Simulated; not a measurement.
# Pair distributions of amorphous Ga₂O₃

Amorphous Ga₂O₃ at 5.24 g/cm³. 80 atoms were held at 2800 K for 0.7 ps with the machine-learned potential MACE-MP-0b2 and cooled to 300 K within 2.7 ps, which gives the atoms little time to settle. After that the atoms were relaxed with PBE in the fixed cell. The density was set from the start. g(r) compares the number of pairs at each distance with that of a uniform spread of atoms; distances are smeared by 0.07 Å.

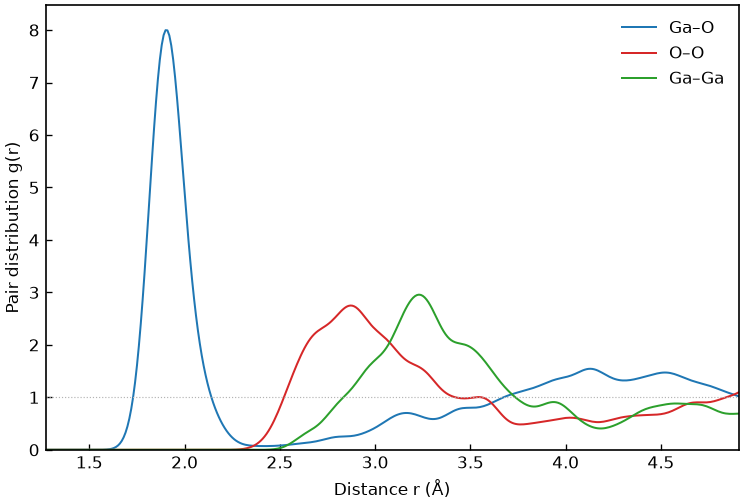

**Whose first peak comes first?** Ga–O, at 1.90 Å.

**How many O neighbours has a Ga atom, and does the number depend on a cutoff?** g(r) of Ga–O peaks at 1.9 Å. Counted to 2.4 Å, a Ga atom has 4.6 O neighbours on average, and 0.1 Å more makes that 4.7.

Values given without a source come from calculations.

Run time: 96 s on 4 threads of Arm Neoverse V2, shared host (relaxation of atoms, PBE, Ga2O3, 80 atoms, k-mesh 1×1×1, cutoff 420 eV).
